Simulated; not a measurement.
# Simulated STM of 1T-NiI2, 3 layers, AA, part 3 of 4

What would an STM show on 1T-NiI2, 3 layers, AA at several biases?

Plane-wave DFT, PBE-D4, built-in PAW (the session's first sound run).

So far, decay constant at +2 V (Å⁻¹): step 3 (images and spectra) 1.23.

## Step 4: Another functional: hamiltonian.xc = "r2scan"

This step: plane-wave DFT, r2SCAN, built-in PAW; Tersoff-Hamann images, but for the change named below.

The geometry is kept and the functional is r2SCAN; other changes against the main runs: but for the change named below files, cutoff 420 → 500 and no dispersion term, which doesn't act on the electrons.

input.yaml

```yaml
crystal:
  lattice:
    - [3.9046765168, 0.0, 0.0]
    - [-1.9523382584, 3.3815490571, 0.0]
    - [0.0, 0.0, 32.5382235525]
  atoms:
    - { symbol: I, position: [0.6666666667, 0.3333333333, 0.2612312251], spin: 0.22 }
    - { symbol: Ni, position: [0.0, 0.0, 0.3076835635], spin: 1.23 }
    - { symbol: I, position: [0.3333333333, 0.6666666667, 0.3539161678], spin: 0.21 }
    - { symbol: I, position: [0.6666666667, 0.3333333333, 0.4538786545], spin: -0.2 }
    - { symbol: Ni, position: [0.0, 0.0, 0.5], spin: -1.2 }
    - { symbol: I, position: [0.3333333333, 0.6666666667, 0.5461213455], spin: -0.2 }
    - { symbol: I, position: [0.6666666667, 0.3333333333, 0.6460838322], spin: 0.21 }
    - { symbol: Ni, position: [0.0, 0.0, 0.6923164365], spin: 1.23 }
    - { symbol: I, position: [0.3333333333, 0.6666666667, 0.7387687749], spin: 0.22 }
magnetization:
  spin_polarized: true
kpoints:
  mp_grid: { grid: [18, 18, 1] }
hamiltonian:
  xc: r2scan
scf:
  occupations: { method: fermi_dirac, width: 0.05 }
  convergence: { dr2_threshold: 1.0e-09 }
  n_extra_bands: 16
efield:
  axis: 3
  dipole_correction: true
  ramp_position: 0.97
  ramp_width: 0.06
output:
  band_densities: [{ e_range: [-2.0, 0] }, { e_range: [0, 2.0] }]
  write_potential: true
  write_density: true
  volumetric_format: npy
```

Run with:

```bash
$ dft run input.yaml --threads 4 --pin off --max-ram 12288MiB --backend cpu --events-out ev --progress --plain --runs-dir out
```

Numbers of over 12 decimals in the logs are rounded to 6 here.

What it wrote:

```text
[...]
Crystal: 9 atoms, lattice volume = 429.630 Å³
Basis set: ecut = 500 eV, 10853 PW (Γ), exchange–correlation on 120×120×960 points (64 copies of the dense FFT grid, shifted against one another)
Bands: 94, of which v1, the nominal top of the filled ones, is band 78 counted from 1 (77 counted from 0)
Symmetry: 6 space group operations
k-points: 37 of 324 (time reversal used)
[...]
Starting moments: Σ|m| = 4.92 μB on 9 of 9 sites
[...]
SCF iter   1: F=—  HF=-62700.214916 eV  |F-HF|=—  |Δ(HF+E_count)|=         —  Δρ=2.73e-2 (↑2.73e-2 ↓2.63e-2)  dr2=6.19e0  dr2_τ=2.53e-2  dr2_m=8.22e-1  M=1.975 μB ∫|m|=5.622 μB  β_m=1.00  ethr=3.10e-3  p=0.000 e·Å  D=7.47e-14 V/Å  ΔV_dip=-0.00 eV  dr2_dipole=1.07e-7  V_vac-E_F(+/−)=5.47/5.47 eV  ⟨swp⟩=10.1  Hψ=33355  notcnv=0  defer=228
[...]
SCF iter  21: F=-62706.890031 eV  HF=-62706.890031 eV  |F-HF|=1.60e-10  |Δ(HF+E_count)|=  1.82e-10  Δρ=9.27e-8 (↑8.27e-8 ↓9.27e-8)  dr2=1.03e-10  dr2_τ=1.35e-13  dr2_m=5.60e-12  M=2.000 μB ∫|m|=6.250 μB  ethr=1.00e-12  p=-0.000 e·Å  D=-9.40e-9 V/Å  ΔV_dip=0.00 eV  dr2_dipole=6.64e-15  V_vac-E_F(+/−)=5.15/5.15 eV  ⟨swp⟩=3.7  Hψ=16656  notcnv=0
SCF 1 converged in 21 iterations: F = -62706.890031 eV  dr2 = 1.03e-10
[...]
SCF converged after 21 iterations
[...]
Magnetization: 2.0000 μB (79.0000 up, 77.0000 down)
Absolute magnetization: 6.2528 μB (∫|ρ↑−ρ↓|, with the PAW one-centre terms)
[...]
Per-site moments (μB) at R_I (Å): [(0.189452, 1.119596), (1.390301, 1.117956), (0.182694, 1.117956), (-0.180393, 1.117128), (-1.375993, 1.117128), (-0.180393, 1.117128), (0.182694, 1.117956), (1.390301, 1.117956), (0.189452, 1.119596)]
Free energy (F): -62706.890031 eV
[...]
Internal energy: -62706.890028 eV  (E = F + TS)
E sigma→0 (E₀):  -62706.890030 eV
Entropy (-TS):   -0.000003 eV (-0.000 meV/atom)
Fermi energy:    3.085900 eV
Dipole field:    D = 0.000000 V/Å  (p = 0.000000 e·Å, saw-weighted, corrected)
Work function:   Φ+ = 5.1488 eV   Φ− = 5.1488 eV
[...]
--- Band table (eV; the first three rows and the last of 74) ---
  k-point 0 ↑: bands = [... 74 lower, 2.0647, 2.5303, 2.5303, 2.5397, 2.5397, 4.3039, 4.3039, 7.2774, ... 12 higher]
  k-point 1 ↑: bands = [... 74 lower, 2.0993, 2.4040, 2.4090, 2.5170, 2.5275, 4.2017, 4.2923, 7.4172, ... 12 higher]
  k-point 2 ↑: bands = [... 74 lower, 1.9356, 2.0562, 2.2433, 2.4817, 2.4946, 3.9955, 4.2636, 7.7016, ... 12 higher]
  k-point 36 ↓: bands = [... 74 lower, 1.1269, 1.7156, 1.7156, 3.8329, 3.8329, 3.8866, 3.8866, 6.4195, ... 12 higher]
--- Band densities, each state counted as filled ---
  window                                       electrons  max residual (eV)  cut levels
  e_range: [-2, 0]                   6.842593 + 6.234568             1.5e-6           0
  e_range: [0, 2]                    2.000000 + 4.000000             4.5e-4           0
```

Wall time 7.1 min (4 threads of Arm Neoverse V2, shared host); peak memory 4.6 GiB; 28 min of CPU time.

Numbers from this step:

```yaml
total_moment: 2.000 μB
dipole_along_the_normal: 1.55e-7 e·Å
decay_constant_at_minus_2_v: 1.419 Å⁻¹
decay_constant_at_plus_2_v: 1.232 Å⁻¹
```

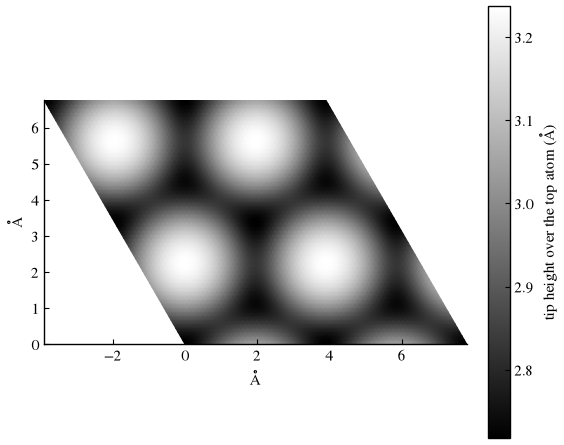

Tip height over the top atom over a1 and a2. Constant current at the density 1.764e-04 e/Å^3, sample bias -2 V. The cell is repeated, with its origin at the lower left corner.

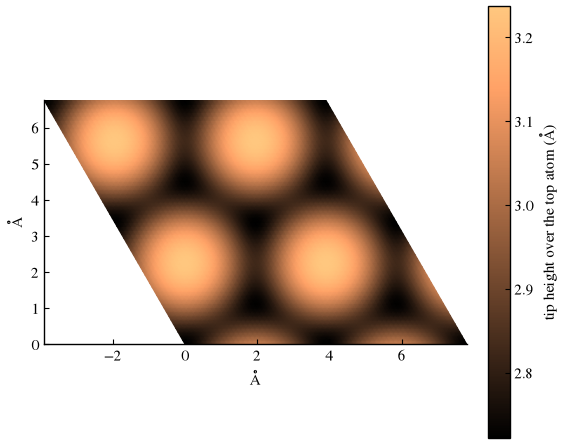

Tip height over the top atom over a1 and a2. Constant current at the density 1.936e-04 e/Å^3, sample bias -2 V, tip polarisation 0.4 along the up spin. The cell is repeated, with its origin at the lower left corner.

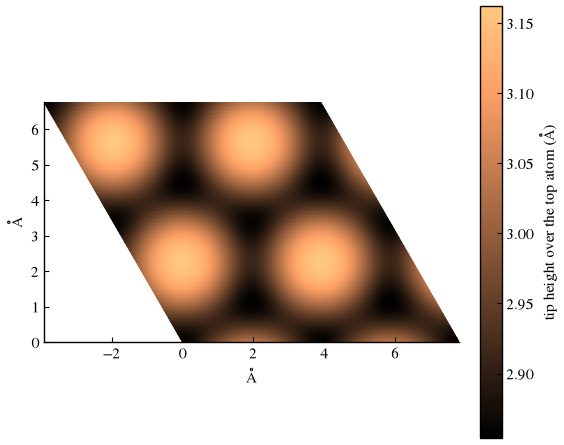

Tip height over the top atom over a1 and a2. Constant current at the density 7.154e-05 e/Å^3, sample bias +2 V. The cell is repeated, with its origin at the lower left corner.

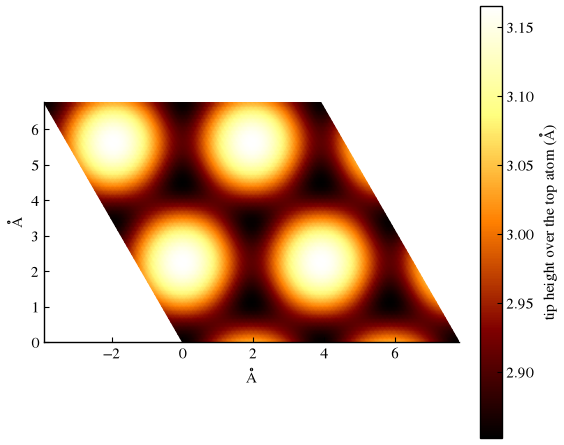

Tip height over the top atom over a1 and a2. Constant current at the density 4.423e-05 e/Å^3, sample bias +2 V, tip polarisation 0.4 along the up spin. The cell is repeated, with its origin at the lower left corner.

Site moment by atom:

```tsv
atom	site moment (μB)
I1	0.19
Ni2	1.39
I3	0.18
I4	-0.18
Ni5	-1.38
I6	-0.18
I7	0.18
Ni8	1.39
I9	0.19
```

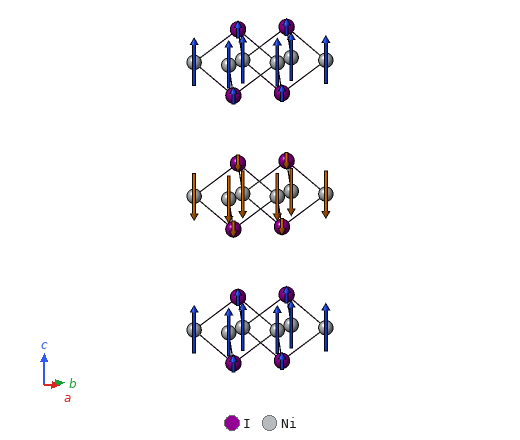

Site moment as arrows, the longest 1.39 μB. Up and down stand for the sign. Arrows give size and sign along the axis of quantisation, drawn up and down the page. Each arrow also spans its atom, so small moments look longer than they are. The two directions have two colours. 1×2×1 cells are drawn. Some periodic images of atoms are drawn too.

The gap is 1.14 eV.

## Step 5: Another functional: hamiltonian.xc = "rpbe"

This step: plane-wave DFT, RPBE, built-in PAW; Tersoff-Hamann images, but for the change named below.

The geometry is kept and the functional is RPBE; other changes against the main runs: but for the change named below files and no dispersion term, which doesn't act on the electrons.

input.yaml: that of step 4 with these lines changed.

```diff
@@ -20,3 +20,3 @@
 hamiltonian:
-  xc: r2scan
+  xc: rpbe
 scf:
```

What it wrote:

```text
[...]
Crystal: 9 atoms, lattice volume = 429.630 Å³
Basis set: ecut = 420 eV, 8509 PW (Γ)
Bands: 94, of which v1, the nominal top of the filled ones, is band 78 counted from 1 (77 counted from 0)
Symmetry: 6 space group operations
k-points: 37 of 324 (time reversal used)
[...]
Starting moments: Σ|m| = 4.92 μB on 9 of 9 sites
[...]
SCF iter   1: F=—  HF=-62662.099114 eV  |F-HF|=—  |Δ(HF+E_count)|=         —  Δρ=2.47e-2 (↑2.47e-2 ↓2.47e-2)  dr2=5.51e0  dr2_m=6.72e-1  M=1.958 μB ∫|m|=5.548 μB  β_m=1.00  ethr=3.10e-3  p=-0.000 e·Å  D=-1.89e-14 V/Å  ΔV_dip=0.00 eV  dr2_dipole=6.79e-10  V_vac-E_F(+/−)=5.12/5.12 eV  ⟨swp⟩=9.9  Hψ=32536  notcnv=0  defer=216
[...]
SCF iter  20: F=-62667.272256 eV  HF=-62667.272256 eV  |F-HF|=5.82e-11  |Δ(HF+E_count)|=   1.05e-9  Δρ=1.09e-7 (↑1.09e-7 ↓9.96e-8)  dr2=1.30e-10  dr2_m=3.68e-12  M=1.997 μB ∫|m|=5.989 μB  ethr=1.00e-12  p=0.000 e·Å  D=7.58e-9 V/Å  ΔV_dip=-0.00 eV  dr2_dipole=2.56e-14  V_vac-E_F(+/−)=4.88/4.88 eV  ⟨swp⟩=13.1  Hψ=30900  notcnv=0
SCF 1 converged in 20 iterations: F = -62667.272256 eV  dr2 = 1.30e-10
[...]
SCF converged after 20 iterations
Magnetization: 1.9972 μB (78.9986 up, 77.0014 down)
Absolute magnetization: 5.9932 μB (∫|ρ↑−ρ↓|, with the PAW one-centre terms)
[...]
Per-site moments (μB) at R_I (Å): [(0.216201, 1.119596), (1.248161, 1.117956), (0.207456, 1.117956), (-0.200689, 1.117128), (-1.221098, 1.117128), (-0.200689, 1.117128), (0.207456, 1.117956), (1.248161, 1.117956), (0.216201, 1.119596)]
Free energy (F): -62667.272256 eV
[...]
Internal energy: -62667.270598 eV  (E = F + TS)
E sigma→0 (E₀):  -62667.271427 eV
Entropy (-TS):   -0.001659 eV (-0.184 meV/atom)
Fermi energy:    3.322079 eV
Dipole field:    D = -0.000000 V/Å  (p = -0.000000 e·Å, saw-weighted, corrected)
Work function:   Φ+ = 4.8784 eV   Φ− = 4.8784 eV
[...]
--- Band table (eV; the first three rows and the last of 74) ---
  k-point 0 ↑: bands = [... 74 lower, 2.4167, 3.1396, 3.1396, 3.1479, 3.1479, 4.2325, 4.2325, 7.0007, ... 12 higher]
  k-point 1 ↑: bands = [... 74 lower, 2.4588, 3.0105, 3.0147, 3.1187, 3.1281, 4.1199, 4.2160, 7.1262, ... 12 higher]
  k-point 2 ↑: bands = [... 74 lower, 2.4576, 2.6816, 2.7691, 3.0665, 3.0788, 3.8888, 4.1757, 7.3968, ... 12 higher]
  k-point 36 ↓: bands = [... 74 lower, 2.0761, 2.3426, 2.3426, 3.6812, 3.6812, 3.7522, 3.7522, 6.5470, ... 12 higher]
--- Band densities, each state counted as filled ---
  window                                       electrons  max residual (eV)  cut levels
  e_range: [-2, 0]                 10.530864 + 10.703704             1.9e-6           0
  e_range: [0, 2]                    2.000000 + 4.000000             4.5e-4           0
```

Elapsed: 3.3 min, on 4 threads; peak memory 3.2 GiB.

Numbers from this step:

```
energy at zero smearing : -62667.2714 eV
total moment            : 1.997 μB
dipole along the normal : -3.31e-7 e·Å
decay constant at -2 V  : 1.328 Å⁻¹
decay constant at +2 V  : 1.207 Å⁻¹
```

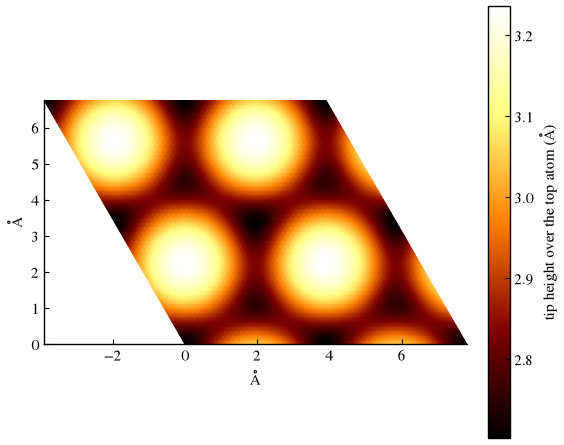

Tip height over the top atom over a1 and a2. Constant current at the density 2.545e-04 e/Å^3, sample bias -2 V. The cell is repeated, with its origin at the lower left corner.

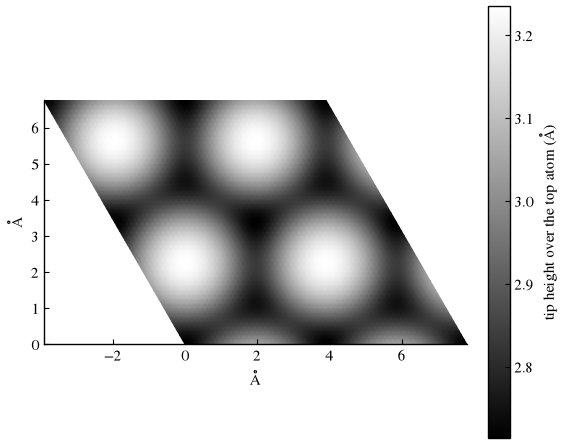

Tip height over the top atom over a1 and a2. Constant current at the density 2.838e-04 e/Å^3, sample bias -2 V, tip polarisation 0.4 along the up spin. The cell is repeated, with its origin at the lower left corner.

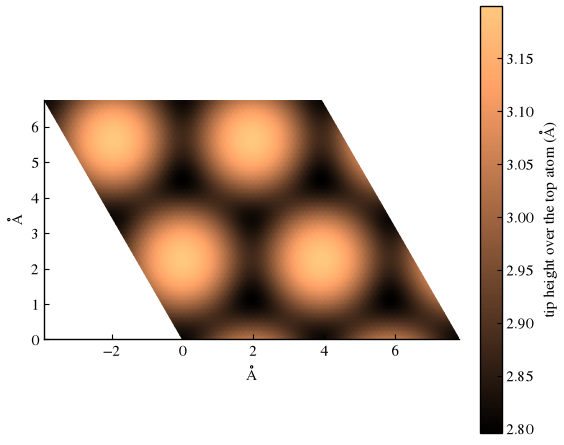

Tip height over the top atom over a1 and a2. Constant current at the density 1.042e-04 e/Å^3, sample bias +2 V. The cell is repeated, with its origin at the lower left corner.

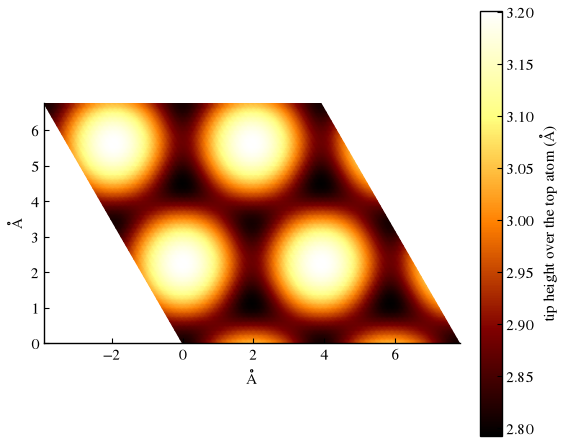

Tip height over the top atom over a1 and a2. Constant current at the density 6.536e-05 e/Å^3, sample bias +2 V, tip polarisation 0.4 along the up spin. The cell is repeated, with its origin at the lower left corner.

The gap is 0.41 eV.

## Step 6: The same run with other settings

This step: plane-wave DFT, PBE-D4, built-in PAW; Tersoff-Hamann images.

A run with a changed input: it repeats the earlier run that gave the images with kpoints.mp_grid.grid from [18, 18, 1] to [5, 5, 1]; its output block differs too.

input.yaml: that of step 5 with these lines changed.

```diff
@@ -18,5 +18,6 @@
 kpoints:
-  mp_grid: { grid: [18, 18, 1] }
+  mp_grid: { grid: [5, 5, 1] }
 hamiltonian:
-  xc: rpbe
+  xc: pbe
+  dispersion: d4
 scf:
```

What it wrote:

```text
[...]
Crystal: 9 atoms, lattice volume = 429.630 Å³
Basis set: ecut = 420 eV, 8509 PW (Γ)
Bands: 94, of which v1, the nominal top of the filled ones, is band 78 counted from 1 (77 counted from 0)
Symmetry: 6 space group operations
k-points: 5 of 25 (time reversal used)
[...]
Starting moments: Σ|m| = 4.92 μB on 9 of 9 sites
[...]
SCF iter   1: F=—  HF=-62595.778026 eV  |F-HF|=—  |Δ(HF+E_count)|=         —  Δρ=2.38e-2 (↑2.32e-2 ↓2.38e-2)  dr2=5.18e0  dr2_m=6.04e-1  M=1.886 μB ∫|m|=5.393 μB  β_m=1.00  ethr=3.10e-3  p=-0.000 e·Å  D=-1.89e-14 V/Å  ΔV_dip=0.00 eV  dr2_dipole=5.97e-8  V_vac-E_F(+/−)=5.19/5.19 eV  ⟨swp⟩=9.3  Hψ=4236  notcnv=0  defer=31
[...]
SCF iter  22: F=-62600.921462 eV  HF=-62600.921462 eV  |F-HF|=5.02e-10  |Δ(HF+E_count)|=  9.68e-10  Δρ=2.29e-7 (↑1.02e-7 ↓2.29e-7)  dr2=4.50e-10  dr2_m=3.91e-11  M=1.986 μB ∫|m|=5.883 μB  ethr=1.00e-12  p=0.000 e·Å  D=7.56e-9 V/Å  ΔV_dip=-0.00 eV  dr2_dipole=2.04e-13  V_vac-E_F(+/−)=4.95/4.95 eV  ⟨swp⟩=14.5  Hψ=4387  notcnv=0
SCF 1 converged in 22 iterations: F = -62600.921462 eV  dr2 = 4.50e-10
[...]
SCF converged after 22 iterations
Magnetization: 1.9864 μB (78.9932 up, 77.0068 down)
Absolute magnetization: 5.8869 μB (∫|ρ↑−ρ↓|, with the PAW one-centre terms)
[...]
Per-site moments (μB) at R_I (Å): [(0.214964, 1.119596), (1.227706, 1.117956), (0.205570, 1.117956), (-0.197873, 1.117128), (-1.196606, 1.117128), (-0.197873, 1.117128), (0.205570, 1.117956), (1.227706, 1.117956), (0.214964, 1.119596)]
Free energy (F): -62600.921462 eV
[...]
Internal energy: -62600.915209 eV  (E = F + TS)
E sigma→0 (E₀):  -62600.918336 eV
Entropy (-TS):   -0.006252 eV (-0.695 meV/atom)
Fermi energy:    3.235801 eV
Dipole field:    D = -0.000000 V/Å  (p = -0.000001 e·Å, saw-weighted, corrected)
Work function:   Φ+ = 4.9506 eV   Φ− = 4.9506 eV
[...]
--- Band table (eV; the first three rows and the last of 10) ---
  k-point 0 ↑: bands = [... 74 lower, 2.3266, 3.0815, 3.0815, 3.0899, 3.0899, 4.1106, 4.1106, 6.8458, ... 12 higher]
  k-point 1 ↑: bands = [... 74 lower, 2.2286, 2.3646, 2.4790, 2.9113, 2.9285, 3.5538, 3.9825, 7.1533, ... 12 higher]
  k-point 2 ↑: bands = [... 74 lower, 1.9641, 2.4666, 2.4869, 2.8075, 2.8239, 3.7233, 3.9347, 6.0048, ... 12 higher]
  k-point 4 ↓: bands = [... 74 lower, 1.9964, 2.3090, 2.4015, 3.5116, 3.5370, 3.7163, 3.7642, 6.5092, ... 12 higher]
--- Band densities, each state counted as filled ---
  window                                       electrons  max residual (eV)  cut levels
  e_range: [-2, 0]                 10.920000 + 10.720000             1.2e-6           0
  e_range: [0, 2]                    2.000000 + 4.000000             1.8e-4           0
```

Run time: 28 s. Hardware: 4 threads; peak memory 1.3 GiB; 1.8 min of CPU time.

```tsv
quantity	this run	earlier run	difference
total moment (μB)	1.986	1.994	-0.0076
decay constant at -2 V (Å⁻¹)	1.341	1.340	0.0013
corrugation at -2 V, setpoint from 3 Å (Å)	0.5250	0.5258	-8.1e-4
corrugation at -2 V, setpoint from 3 Å, polarised tip (Å)	0.5155	0.5134	0.0021
decay constant at +2 V (Å⁻¹)	1.231	1.227	0.0037
corrugation at +2 V, setpoint from 3 Å (Å)	0.4026	0.3997	0.0029
```

Nothing in the table moves by 0.01 in its unit. The run took 22 SCF cycles against 19.

The change did no harm here.

[end of part 3 of 4]

[Logs are printed without paths, hosts, clocks, repeated set-up lines and the standing remarks that a program may print on its own settings, such as how far it seeks lower states.]

[Hosts, paths, dates, database ids (printed as entryN), source tags and the programs' standing remarks are cut or masked in the printed files.]
